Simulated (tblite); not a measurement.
**Polarizability calculation of CH3AlF2O**

CH3AlF2O, computed with GFN2-xTB, R-SCC (tblite 0.8.0).

The geometry comes from this level: PBE0-D4/def2-TZVP.

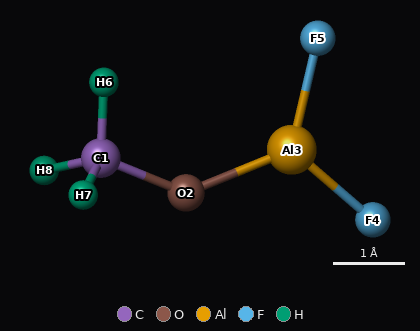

*The structure (ball-and-stick view, seen at a tilt; atoms are numbered from 1 in the order of the input). Sticks mark near contacts.*

Bond lengths as drawn: Al–F 1.63 to 1.64 Å, Al–O 1.66 Å, C–H 1.09 to 1.10 Å and C–O 1.40 Å.

Input file (job.py)
```python
import json
import numpy as np
from tblite.interface import Calculator
from tblite.library import ffi
from tblite.interface import symbols_to_numbers

symbols = list(map(str, np.loadtxt("start.xyz", skiprows=2, usecols=0, dtype=str, ndmin=1)))
numbers = np.array(symbols_to_numbers(symbols))
positions = np.loadtxt("start.xyz", skiprows=2, usecols=(1, 2, 3), ndmin=2) / 0.5291772

def dipole(field):
    tb = Calculator("GFN2-xTB", numbers, positions, charge=0, uhf=0)
    tb.set("verbosity", 0)
    tb.set("accuracy", 0.01)
    tb.add("electric-field", ffi.new("double[3]", list(field)))
    return tb.singlepoint()

F = 0.001  # field step, atomic units
result = dipole([0.0, 0.0, 0.0])
alpha = np.array([(dipole(F * v).get('dipole') - dipole(-F * v).get('dipole')) / (2 * F) for v in np.eye(3)])
print(f"E = {result.get('energy'):.8f} Eh")
print("polarizability tensor (bohr^3)")
for row in alpha:
    print("".join(f"{v:12.4f}" for v in row))
w = np.linalg.eigvalsh((alpha + alpha.T) / 2)
print("principal values", np.round(w, 3), " isotropic %.3f" % w.mean())
out = {k: np.asarray(result.get(k)).tolist() for k in ("energy", "gradient", "charges", "dipole", "orbital-energies", "orbital-occupations")}
out.update(symbols=symbols, positions=(positions * 0.529177210903).tolist(), alpha=alpha.tolist())
json.dump(out, open("results.json", "w"))
```

File start.xyz
```
8
start geometry
C     -0.239000     0.900700     0.881500
O     -0.459800    -0.316300     0.222600
Al     0.227600    -1.156300    -1.035300
F     -0.392600    -2.602700    -1.474500
F      1.520300    -0.581200    -1.861800
H      0.609600     1.454200     0.465200
H     -0.042800     0.715700     1.941600
H     -1.131100     1.528900     0.804800
```

Run on 1 thread of Intel Xeon @ 2.50GHz (Skylake/Cascade Lake), 189 GiB of memory available, shared host.

Command:
```bash
python job.py
```

What the program printed
```
E = -18.47593656 Eh
polarizability tensor (bohr^3)
     18.6838      0.1538     -3.7288
      0.1535     26.2126      8.0966
     -3.7288      8.0966     24.0314
principal values [14.675 20.583 33.669]  isotropic 22.976
```

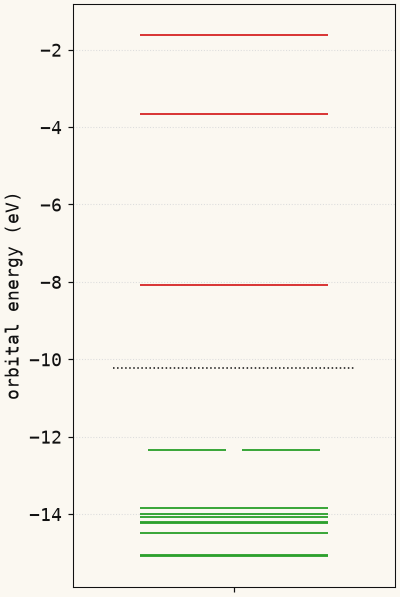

*Orbital energies near the frontier; the dotted line parts filled from empty levels, and levels within 0.02 eV of each other stand side by side.*

Highest filled −12.34 eV, lowest empty −8.09 eV, 4.25 eV apart.

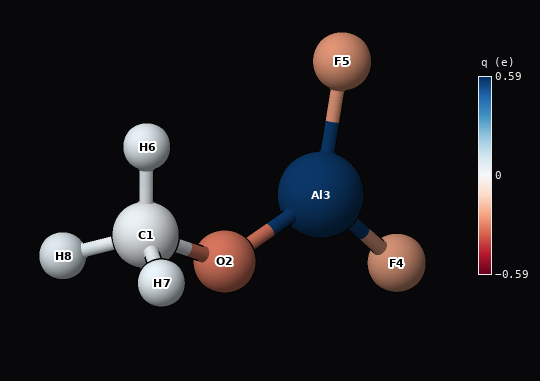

*Mulliken charges, as the colour of each atom (ball-and-stick view, seen at a tilt; atoms are numbered from 1 in the order of the input).*

By element: C +0.03, O −0.31, Al +0.56, F −0.24 to −0.23 and H +0.06 e.

Key numbers

```csv
quantity,value
outcome,converged
total energy,−18.475937 hartree
basis functions,28
largest force,0.520 eV/Å
HOMO,−12.34 eV
LUMO,−8.09 eV
dipole moment,2.81 D
peak memory,0.067 GiB
```

Timing: the tblite run behind this (8 atoms in its input) needed 0.35 s of wall time on one thread of Intel Xeon at 2.5 GHz (Skylake/Cascade Lake). The machine was shared with other jobs, which can slow a run.
